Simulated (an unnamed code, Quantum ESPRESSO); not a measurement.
# 1T-ZnCl2, 1 layer: the gap on the mesh at a withheld member of a series

How the rows were computed: Quantum ESPRESSO 7.5, PBE, SG15 norm-conserving. Cell and atoms are relaxed under PBE (GBRV files) and held. Screened hybrids with norm-conserving files, screening 0.106 per bohr, fixed occupations, a 9×9×1 mesh with exchange on 3×3×1 q points. Levels count from the potential in the middle of the vacuum. The series steps the share of short-range exact exchange (0.25 is HSE06, 0 is PBE).

| share of short-range exact exchange | gap on the mesh (eV) |
| --- | --- |
| 0 | 4.500 |
| 0.1 | 5.056 |
| 0.15 | 5.338 |
| 0.2 | 5.623 |
| 0.25 | 5.910 |
| 0.3 | 6.200 |

To predict: What is the gap on the mesh at 0.4?

**Worked estimate.** The rows at 0.25 and 0.3 give a slope of (6.200 − (5.910))/(0.3 − (0.25)) = 5.8, so a straight line gives 6.780 eV. A parabola through these and the row at 0.2 gives 6.789 eV.

**Check.** 6.784 eV. The line misses by −0.004 and the parabola by +0.005 eV. Both misses are under 5 % of the step from the nearer row.

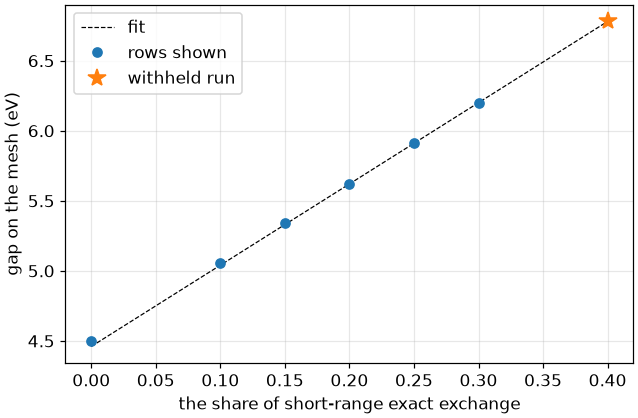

The rows shown, the fit and the withheld run.

Caveats: Gaps are those of the mesh; no spin-orbit coupling; the q mesh was not tested; the geometry stays that of PBE.

Wall times in the study that this comes from, which may hold more runs than are used here (ZnCl2, 3 atoms), all on 4 MPI ranks of Arm Neoverse V1, shared host:

| program | run | level | k-mesh | cutoff | runs | wall time |
| --- | --- | --- | --- | --- | --- | --- |
| Quantum ESPRESSO's pw.x | SCF | PBE | 9×9×1 | 60 Ry | 1 | 14 s |
| Quantum ESPRESSO's pp.x | post-processing | PBE | – | – | 1 | 0.75 s |
| Quantum ESPRESSO's pw.x | SCF | screened hybrid | 9×9×1 | 60 Ry | 5 | 63 to 95 s each |
| Quantum ESPRESSO's pp.x | post-processing | screened hybrid | – | – | 5 | 0.75 to 0.78 s each |
| Quantum ESPRESSO's pw.x | SCF | HSE06 | 9×9×1 | 60 Ry | 1 | 81 s |
| Quantum ESPRESSO's pp.x | post-processing | HSE06 | – | – | 1 | 0.77 s |

Each time is that of one step. Some steps read the files of earlier runs, which need not all be listed here.
